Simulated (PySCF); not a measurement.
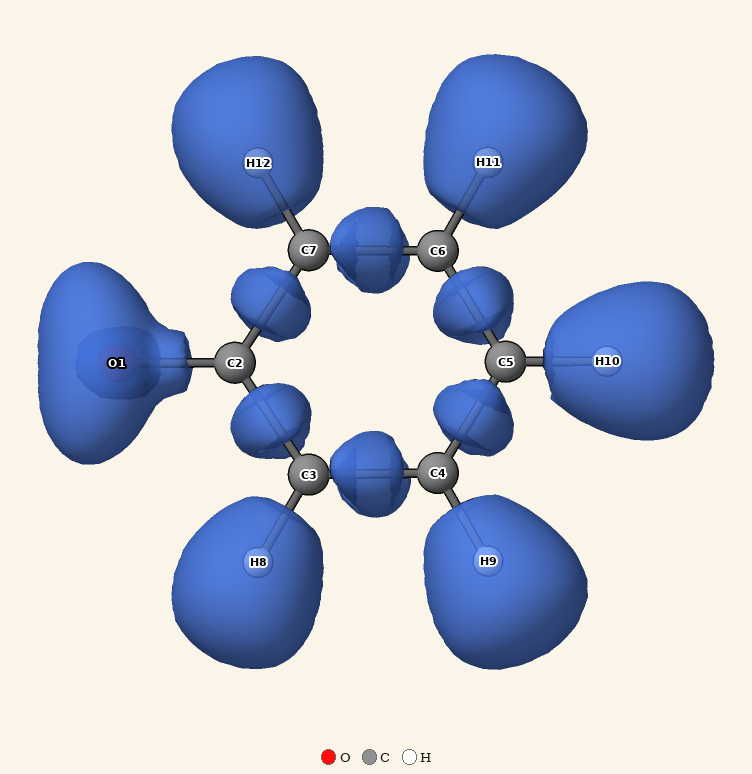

C6H5O (Phenolate) (charge −1). Isosurface of the ELF at 0.75 (blue), seen across its widest extent. Only the valence region is drawn (cores and ρ < 0.01 e/Å³ removed).

Geometry: PBE0-D3(BJ)/def2-TZVP.

The calculation used PBE0/pcSseg-2, SCF density, gas phase, non-relativistic (PySCF).

```yaml
atoms:
  - { symbol: O, position_ang: [-1.9556, -2.1133, 0.9856] }
  - { symbol: C, position_ang: [-1.1210, -1.2451, 0.6202] }
  - { symbol: C, position_ang: [-1.4831, 0.1098, 0.2911] }
  - { symbol: C, position_ang: [-0.5591, 1.0542, -0.1088] }
  - { symbol: C, position_ang: [0.7994, 0.7530, -0.2196] }
  - { symbol: C, position_ang: [1.1957, -0.5495, 0.0882] }
  - { symbol: C, position_ang: [0.2891, -1.5096, 0.4907] }
  - { symbol: H, position_ang: [-2.5363, 0.3674, 0.3703] }
  - { symbol: H, position_ang: [-0.9013, 2.0621, -0.3418] }
  - { symbol: H, position_ang: [1.5183, 1.5005, -0.5383] }
  - { symbol: H, position_ang: [2.2491, -0.8173, 0.0115] }
  - { symbol: H, position_ang: [0.6211, -2.5179, 0.7259] }
```

Question: What do the ELF domains correspond to?

Answer: The ELF exceeds this value in six regions between bonded C–C atoms (shared pairs), five regions around hydrogen nuclei and one region on O in which the atom's valence shell and bonds are merged.

Values along some short contacts:
C–O (1.26 Å): the ELF peaks at about 0.85 between the atoms: a polar covalent bond. C–C (1.38 Å): the ELF peaks at about 0.95 between the atoms; a covalent bond.

Run time: the PBE0/pcSseg-2 NMR shielding run behind this (12 atoms in its input) needed 3.8 min on 2 threads of Intel Xeon at 2.5 GHz, with a peak memory of 2 GiB. The host was shared, so the time is rough.
